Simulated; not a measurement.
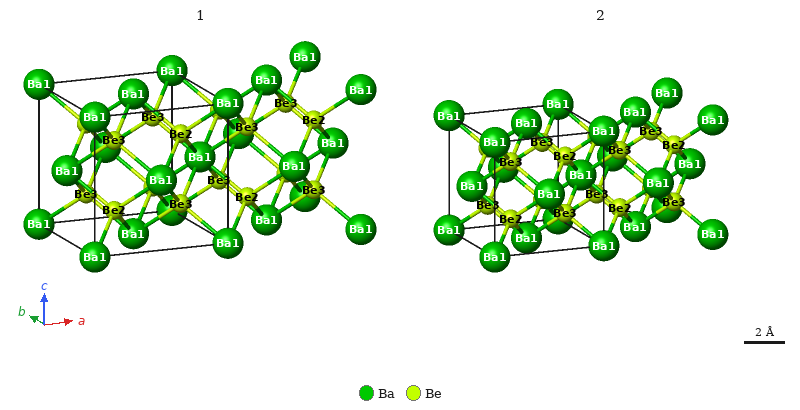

Two geometries of solid BaBe$_{2}$ (built on the fluorite_225 type) (coarse preliminary run), drawn at one scale. One is the start of a relaxation, the other its converged end. Style: ball-and-stick. Shown: the conventional cell (4 times the calculation's cell), repeated 2 × 1 × 1 with one cell outlined, slightly off an axis. Lengths and directions refer to the drawn axes.

The calculation used DFT PBE, scalar-relativistic, plane waves, PAW. Settings: plane-wave cutoff 420 eV; k-point mesh 6 × 6 × 6; occupations gaussian; smearing width 0.1 eV; no spin polarisation; cell and atoms relaxed; force threshold 0.04 eV/Å; at most 70 steps.

**Which one is relaxed?**

Structure 1 is the relaxed one. Case: fluorite type (Fm-3m, No. 225). No atom moves by more than 0.005 Å relative to the cell. Cell: a = b = c 5.914 → 7.221 Å (+22.1 %). Volume +82.1 %. Some distances before and after: Ba1–Be2 2.561 → 3.127 Å. The space group stays Fm-3m (No. 225). Over 6 accepted moves (8 points after the start) the energy falls by 2.436 eV per cell of the calculation. All forces vanish by symmetry, so only the cell relaxes. The pressure goes from 23.65 to 0.06 GPa. The SCF was repeated twice at an unchanged geometry on a basis and grid sized afresh for the cell, which shifted the energy by 37.4 meV per cell of the calculation at most. Cost: 9.5 s on 1 thread of Arm Neoverse V2, with other jobs on the host, peak memory 0.34 GiB.
